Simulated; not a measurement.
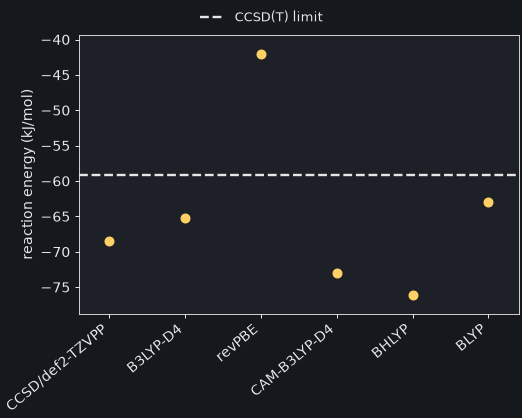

Electronic reaction energy of Si₂SbH₇ ([SiH3][SbH][SiH3]) + SiNH₄OCl (N[SiH](O)Cl) → Si₂NH₆OCl (N[SiH](Cl)O[SiH3]) + SiSbH₅ ([SiH3][SbH2]) (SMILES in brackets) at several levels (functionals in def2-TZVPP unless a basis is named), isolated molecules at PBE0-D4 triple-zeta geometries, minima by their frequencies, no zero-point or thermal terms. The line is frozen-core CCSD(T) at the basis limit (MP2 extrapolated from triple and quadruple zeta, plus CCSD(T) less MP2 in a smaller set). No dispersion term is added to revPBE, BHLYP and BLYP. The distance of CCSD/def2-TZVPP to the limit includes basis error. Core potentials past Kr. The limit lies 5.1 kJ/mol from CCSD(T)/def2-TZVPP, so the line itself is uncertain by a part of that.

What do zero-point energy and temperature add?

Zero-point change −6.4 kJ/mol; at 298.15 K and 1 bar the CCSD(T) limit plus thermal terms gives an enthalpy of reaction of −65.8 and a free energy of −67.2 kJ/mol (harmonic PBE0-D4 modes, ideal gas).

What range do the values span, the line included?

From −76.0 kJ/mol (BHLYP) to −42.1 kJ/mol (revPBE).

Known limits of this run: outer-core shells are correlated without core-valence functions, which makes the correlated values less sure; spin-orbit coupling is left out, and with Sb it can shift these values; one conformer of each flexible molecule.
